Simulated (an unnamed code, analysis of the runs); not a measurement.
# Scatterers in a B chain started as a zigzag, part 3 of 3

Wanted: T(E), conductance and thermopower of the chain with each of a few defects.

unnamed code; DFT LDA, plane waves, PAW; relaxation of a chain's period (the session's first sound run).

So far, conductance of the lead as this run defines it (G₀): step 3 (the wire at its relaxed period) 2.00.

## Step 5: The open system

This step: DFT LDA, plane waves, PAW; transmission of a junction in a chain (unnamed code).

The cell is now read as a scatterer between two semi-infinite leads, named by two sites one period apart. The scattering states in its self-consistent potential are matched to the leads' states at each energy. One point across is taken, as for a wire in vacuum.

input.yaml

```yaml
crystal:
  lattice:
    - [9.0, 0.0, 0.0]
    - [0.0, 7.5, 0.0]
    - [0.0, 0.0, 27.7071587659]
  atoms:
    - { symbol: B, position: [0.5, 0.5, -1.0e-10] }
    - { symbol: B, position: [0.5, 0.5, 0.0555555559] }
    - { symbol: B, position: [0.5, 0.5, 0.1111111109] }
    - { symbol: B, position: [0.5, 0.5, 0.1666666669] }
    - { symbol: B, position: [0.5, 0.5, 0.2222222219] }
    - { symbol: B, position: [0.5, 0.5, 0.2777777779] }
    - { symbol: B, position: [0.5, 0.4928870602, 0.3331051061] }
    - { symbol: B, position: [0.5, 0.4742988417, 0.3891498723] }
    - { symbol: B, position: [0.5, 0.476274999, 0.4445001047] }
    - { symbol: B, position: [0.5, 0.4720638964, 0.4998347726] }
    - { symbol: B, position: [0.5, 0.489200687, 0.5559181016] }
    - { symbol: B, position: [0.5, 0.496880546, 0.6112416166] }
    - { symbol: B, position: [0.5, 0.5, 0.6666666669] }
    - { symbol: B, position: [0.5, 0.5, 0.7222222219] }
    - { symbol: B, position: [0.5, 0.5, 0.7777777779] }
    - { symbol: B, position: [0.5, 0.5, 0.8333333329] }
    - { symbol: B, position: [0.5, 0.5, 0.8888888889] }
    - { symbol: B, position: [0.5, 0.5, 0.9444444444] }
    - { symbol: H, position: [0.5, 0.6441462129, 0.4447917405] }
kpoints:
  mp_grid: { grid: [1, 1, 5] }
scf:
  occupations: { method: fermi_dirac, width: 0.05 }
hamiltonian:
  xc: lda
output:
  transmission:
    e_range: [-2, 2]
    de: 0.035
    kmesh: [1, 1]
    reduced_basis: true
    leads: [[16, 0]]
  dos: { projected: true, e_range: [-4, 3] }
  write_potential: true
  write_density: true
  volumetric_format: npy
  elf: true
```

Launch:

```sh
$ dft run input.yaml --threads 4 --pin off --max-ram 8192MiB --backend cpu --events-out ev --progress --plain --runs-dir out
```

Numbers of over 12 decimals in the logs are rounded to 6 here.

The log of the run:

```text
[...]
Crystal: 19 atoms, lattice volume = 1870.233 Å³
Basis set: ecut = 420 eV, 36591 PW (Γ)
Bands: 47, of which v1, the nominal top of the filled ones, is band 28 counted from 1 (27 counted from 0)
Symmetry: 2 space group operations
[...]
k-points: 3 of 5 (time reversal used)
[...]
SCF iter   1: F=—  HF=-2675.386409 eV  |F-HF|=—  |Δ(HF+E_count)|=         —  Δρ=4.31e-3  dr2=7.97e-1  ethr=1.77e-3  ⟨swp⟩=13.0  Hψ=907  notcnv=0  defer=16
[...]
SCF iter   8: F=-2675.352303 eV  HF=-2675.352303 eV  |F-HF|=1.39e-8  |Δ(HF+E_count)|=   5.66e-8  Δρ=7.77e-7  dr2=3.01e-8  ethr=1.82e-10  ⟨swp⟩=19.0  Hψ=770  notcnv=0
SCF 1 converged in 8 iterations: F = -2675.352303 eV  dr2 = 3.01e-8
[...]
transmission: 35 of 210 steps passed
transmission: 70 of 210 steps passed
[...]
transmission: 210 of 210 steps passed
WARN: The output density's exchange-correlation potential varies sharply where the density is thin. Do not read a vacuum level from v_tot or v_xc, or from such a field of the output density. On a cell that repeats whose density bears no net charge and no dipole along the vacuum's axis use v_es (v_loc + v_h of the components); under efield.dipole_correction with no amplitude use v_es + v_field, which holds any externa [...]
SCF converged after 8 iterations
Free energy (F): -2675.352303 eV
[...]
Internal energy: -2675.282213 eV  (E = F + TS)
E sigma→0 (E₀):  -2675.317258 eV
Entropy (-TS):   -0.070090 eV (-3.689 meV/atom)
Fermi energy:    -4.925472 eV
[...]
--- Band table (eV) ---
  k-point 0: bands = [... 24 lower, -5.3570, -5.1661, -5.1615, -5.1508, -4.5294, -4.2563, -4.2349, -4.2177, ... 15 higher]
  k-point 1: bands = [... 24 lower, -5.4013, -5.2999, -5.1004, -5.0019, -4.6209, -4.4420, -4.1530, -3.9958, ... 15 higher]
  k-point 2: bands = [... 24 lower, -5.4596, -5.4248, -4.9958, -4.8315, -4.7526, -4.6419, -3.9940, -3.7511, ... 15 higher]
--- Transmission ---
  basis      : 595 plane waves across, 35 finite elements along
  points     : 1, standing for a mesh of 1 x 1
[...]
crystal 0  : B2, at the sites [16, 0], period 3.0786 Å, over 18.47 Å; its Hamiltonian steps by up to 50.6 meV: too much for a lead, lay more layers or, if its atoms are ordered, name the step of that order
[...]
filled         : 10.5 meV over the level at which it is neutral
    channels       : 2.000000e0 a spin
[...]
junction   : crystal 0 to crystal 0, -0.19 to 24.43 Å
    transmission   : 1.569774e0 a spin
    error estimate : 2.711936e-4 a spin from the reduction of the transverse basis, at the most 4.084559e-4 at -0.705000 eV
    conductance    : 1.7990e14 S/m² at 300 K (1.7988e14 on every other energy)
    error estimate : 0.0 % from the energy spacing and 0.0 % from band edges of the leads and from resonances (wavevectors taken as independent; lower de), 0.0 % from the reduction of the transverse basis, 0.8 % from the steps of its leads' Hamiltonians or their offsets (lay more layers), 0.1 % from the distance to neutral
    resistance     : 1.2028e-3 Ω µm² beyond half of each lead's own
```

Elapsed: 34 s, on 4 threads of Intel Xeon Platinum 8259CL at 2.50GHz (Skylake/Cascade Lake), shared host; peak memory 1.7 GiB.

Numbers from this step:

```yaml
energy_at_zero_smearing: -2675.3173 eV
transmission_at_the_energy_nearest_the_fermi_level_one_spin: 1.570
step_of_the_lead_s_hamiltonian: 50.6 meV
conductance_of_the_junction: 1.567 G₀
```

Transmission, one spin against energy, zero at the Fermi level:

```
energy (eV)  transmission, one spin
    -2.0000                       0
    -1.7550                       0
    -1.5100                       0
    -1.2650                       0
    -0.9850                       0
    -0.7400                    1.11
    -0.4950                    1.25
    -0.2500                    1.45
    -0.0050                    1.57
     0.2400                    1.54
     0.4850                    1.49
     0.7650                    1.48
     1.0100                    1.51
     1.2550                    1.54
     1.5000                    1.56
     1.7450                    1.57
```

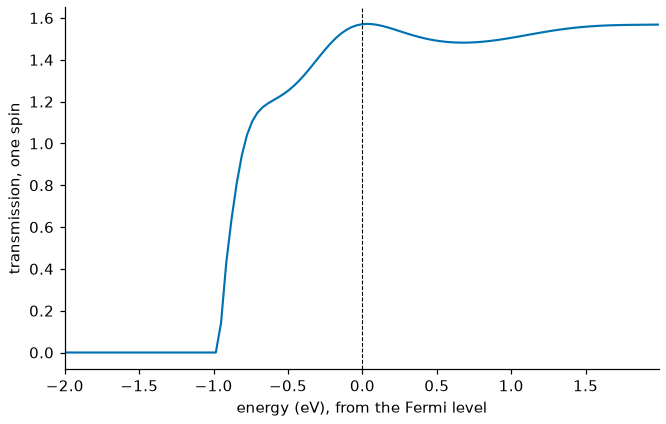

Transmission, one spin, plotted against energy.

Table of open channels of the lead, one spin by energy, zero at the Fermi level:

```
energy (eV)  open channels of the lead, one spin
     -0.985                                    0
     -0.495                                    2
     -0.005                                    2
      0.485                                    2
      1.010                                    2
      1.500                                    2
```

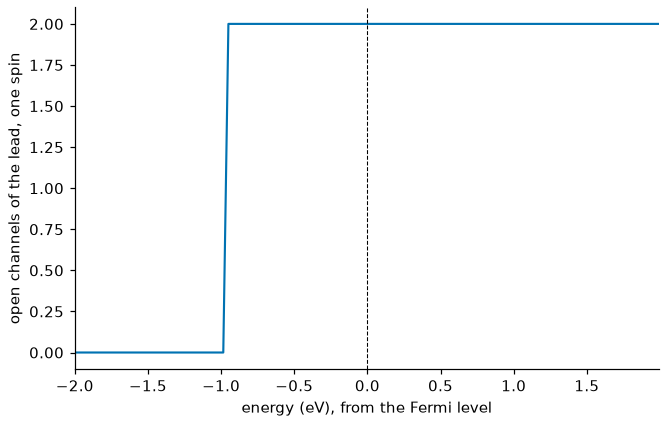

Open channels of the lead, one spin, plotted against energy.

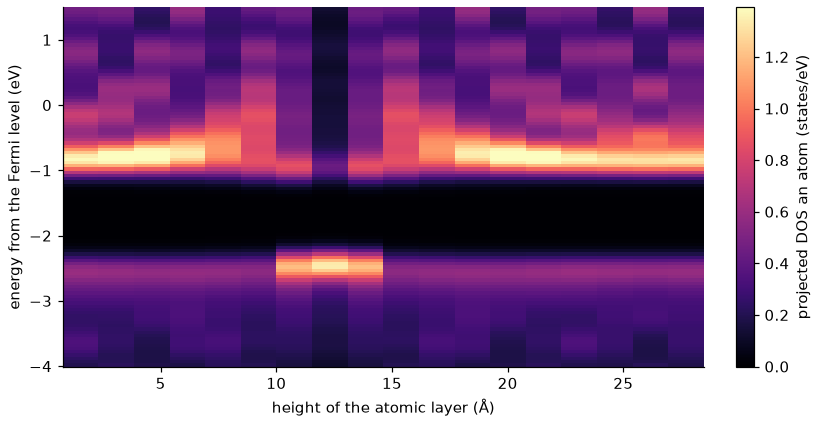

Projected DOS an atom over height of the atomic layer and energy from the Fermi level.  broadened by a Gaussian of 0.15 eV, since few k-points sample the long cell.

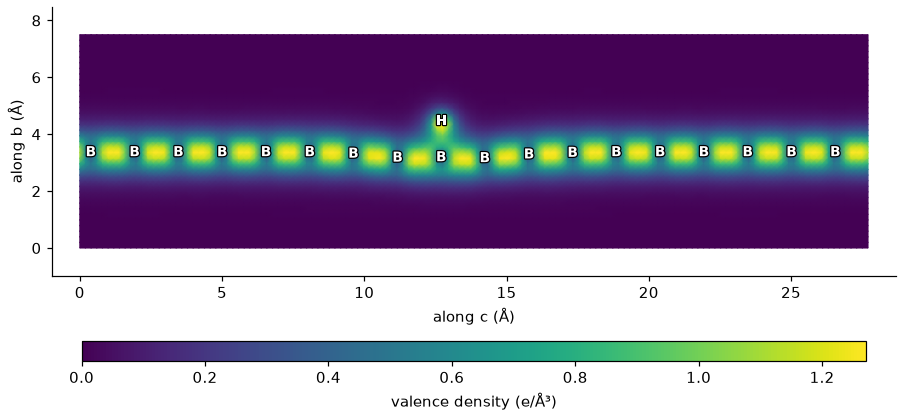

Valence density in the cb plane at fractional x = 0.500, with atoms of B and H within 0.2 Å of it. It is the smooth field of the valence electrons, not physical close to the nuclei.

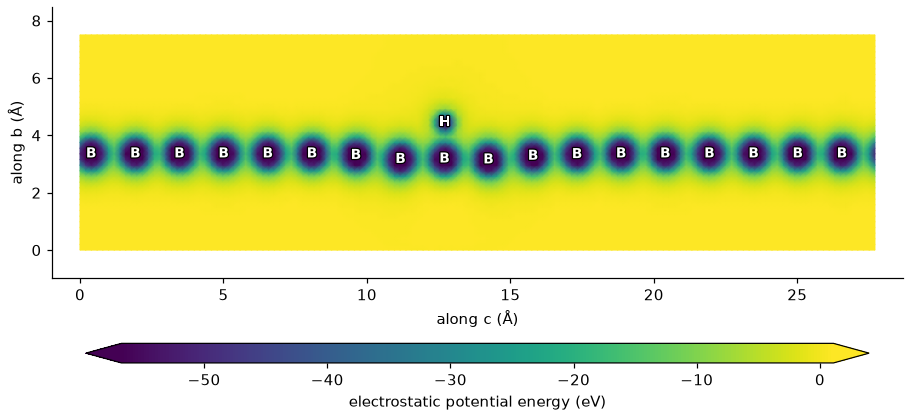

Electrostatic potential energy in the cb plane at fractional x = 0.500, with atoms of B and H within 0.2 Å of it. With pseudopotentials it is smooth inside the atoms' cores, unlike the true potential.

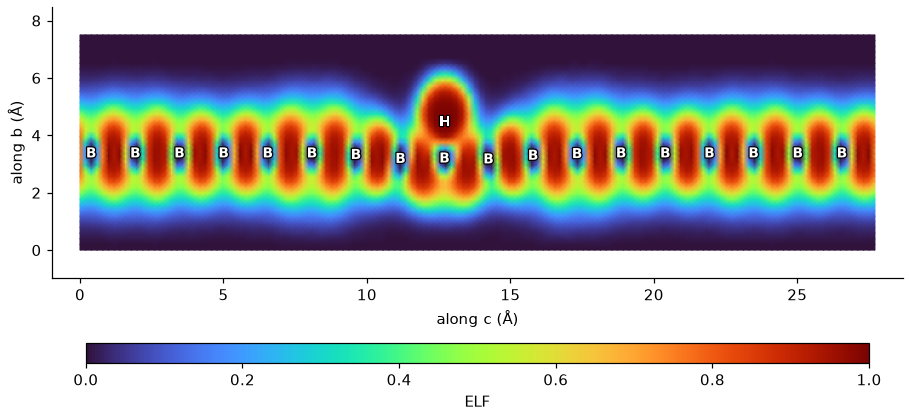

ELF in the cb plane at fractional x = 0.500, with atoms of B and H within 0.2 Å of it. It is the smooth field of the valence electrons, not physical close to the nuclei.

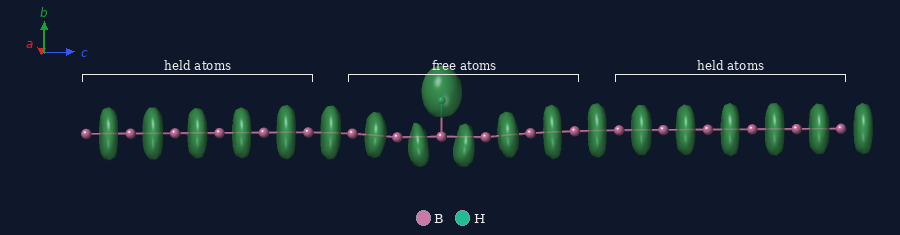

Surface of ELF = 0.85.

By hand: the program gives 1.7990 × 10^14 S/m² over the cell's cross-section of 67.50 Å² = 6.750 × 10^-19 m², so one cell conducts 1.214 × 10^-4 S. Divided by G0 = 2e²/h = 7.748 × 10^-5 S this is 1.57 G0, a resistance of 8.24 kΩ.

The conductance is 1.57 G₀, with 2 channels a spin open in the lead. The lead's Hamiltonian steps by 50.6 meV, which the program calls too much for a lead.

## Step 6: Landauer integrals

This step: Landauer integrals over the computed T(E), interpolated linearly between its energies (analysis of the runs above).

Conductance and thermopower are moments of T(E) over the thermal window; sliding the window along E stands for a gate that leaves T(E) rigid.

Numbers from this step:

| Item | Value |
| --- | --- |
| conductance at 300 K, interpolated from T(E) | 1.567 G₀ |
| thermopower at 300 K | -0.4779 μV/K |
| Lorenz number over L0 | 0.9935 |

T(E) held rigid; rough near sharp steps of T(E). Table of conductance at 300 K by shift of the leads' level:

| shift of the leads' level (eV) | conductance at 300 K (G₀) |
| --- | --- |
| -1.00 | 0.0584 |
| -0.75 | 1.07 |
| -0.50 | 1.25 |
| -0.25 | 1.45 |
| 0.00 | 1.57 |
| 0.25 | 1.54 |
| 0.50 | 1.49 |
| 0.75 | 1.48 |
| 1.00 | 1.51 |
| 1.25 | 1.54 |
| 1.50 | 1.56 |

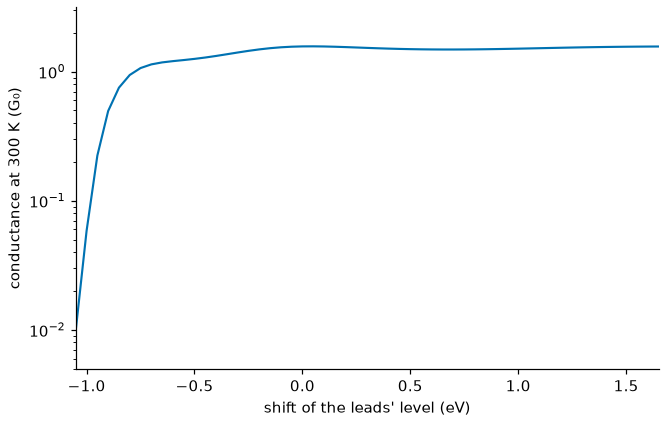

Conductance at 300 K, plotted against shift of the leads' level.

T(E) held rigid; rough near sharp steps of T(E). Thermopower at 300 K against shift of the leads' level:

| shift of the leads' level (eV) | thermopower at 300 K (μV/K) |
| --- | --- |
| -1.0 | -258 |
| -0.8 | -24.4 |
| -0.6 | -3.07 |
| -0.4 | -4.28 |
| -0.2 | -3.47 |
| 0.0 | -0.478 |
| 0.2 | 0.980 |
| 0.4 | 0.834 |
| 0.6 | 0.227 |
| 0.8 | -0.292 |
| 1.0 | -0.574 |
| 1.2 | -0.577 |
| 1.4 | -0.389 |
| 1.6 | -0.175 |

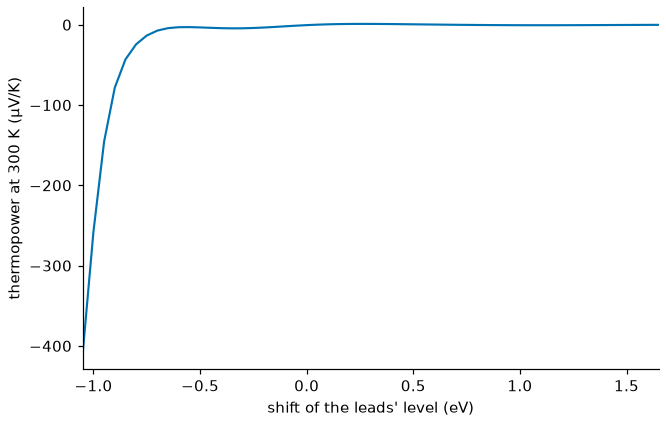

Thermopower at 300 K, plotted against shift of the leads' level.

The two levels move by half the bias each and T(E) is held rigid. The current from the zero-bias T(E) by bias:

```
bias (V)  current from the zero-bias T(E) (μA)
   0.000                                     0
   0.100                                  12.1
   0.200                                  24.2
   0.300                                  36.2
   0.400                                  48.0
   0.500                                  59.7
   0.600                                  71.1
   0.700                                  82.4
   0.800                                  93.4
   0.900                                   104
   1.000                                   115
   1.100                                   126
   1.200                                   136
   1.300                                   146
   1.400                                   157
   1.500                                   167
   1.600                                   176
   1.700                                   185
   1.800                                   194
   1.900                                   201
   2.000                                   207
```

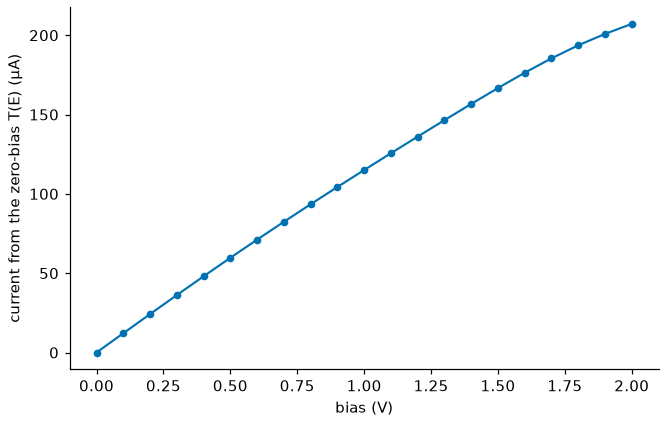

Current from the zero-bias T(E) against bias.

By hand, Mott's formula: S = −(π²k²T/3e) d ln T/dE, and π²k²T/3e = 7.33 μV/K × eV at 300 K. The computed T is 1.56 at -0.075 eV and 1.57 at +0.065 eV, so d ln T/dE ≈ 0.0691 per eV and S ≈ -0.507 μV/K, against -0.478 from the integrals.

The thermopower is -0.478 μV/K. The Lorenz ratio is 0.99, where the Wiedemann-Franz law gives 1. Moving the level by up to 0.1 eV either way gives -1.9 to 0.52 μV/K.

## Step 7: Summary of results

```json
{
  "conductance of the perfect wire": "2.00 G₀",
  "conductance, H placed at the side, top site": "1.57 G₀",
  "thermopower, H placed at the side, top site": "-0.478 μV/K"
}
```

Summed over the computed window, 71 % of the lead's open channels pass the defect; the conductance at 300 K is 1.57 G₀. With H placed at the side, top site, 78 % of the conductance of that run's own lead (2.00 G₀) is left. Transport is coherent and elastic here: the atoms are frozen, so scattering by vibrations plays no part. Adsorbates are named by the site where they were placed; the distances after each relaxation show where they ended. In 1 run the program finds the step of the lead's Hamiltonian too large, so longer leads may change the transmission. A cell with an odd number of electrons ran without spin; a level of the scatterer near the Fermi level could split if spin were allowed.

[Logs are printed without paths, hosts, clocks, repeated set-up lines and the standing remarks that a program may print on its own settings, such as how far it seeks lower states.]

[Hosts, paths, dates, database ids (printed as entryN), source tags and the programs' standing remarks are cut or masked in the printed files.]
